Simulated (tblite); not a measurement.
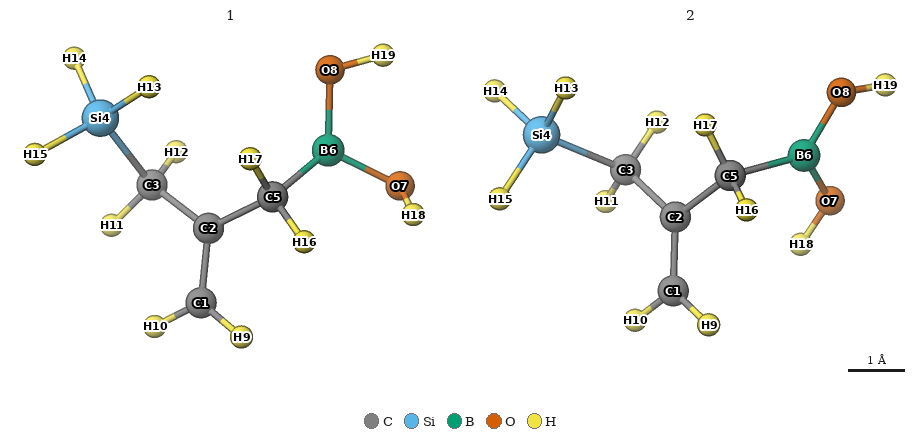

Two geometries of C$_{4}$H$_{11}$BO$_{2}$Si, drawn at one scale. One is the start of a relaxation, the other its converged end. A ball-and-stick model, seen face on.

Theory: GFN2-xTB geometry optimisation, gas phase in tblite. 

**Which one is relaxed?**

Structure 2 is the relaxed one. The largest move after the best rigid fit is that of H18, 1.95 Å. Largest moves by element: H 1.95 Å, O 1.08 Å, C 0.48 Å, Si 0.46 Å, B 0.45 Å. Among the contacts that change: B6–O8 1.463 → 1.347 Å, B6–O7 1.468 → 1.359 Å, O7–H18 1.001 → 0.959 Å, C3–H12 1.128 → 1.091 Å. Bond angles that change, for instance: C3–C2–C5 125.6° → 115.6°, B6–O7–H18 105.6° → 115.0°, B6–O8–H19 107.6° → 114.3°. Among other motions, groups turn about C3–Si4 by about 30°, C2–C5 by about 25°, C2–C3 by about 25°. After 196 geometry steps the energy has fallen by 1.631 eV. Cost: 4.2 s on 1 thread of Intel(R) Xeon(R) Processor @ 2.50GHz, on a shared host.
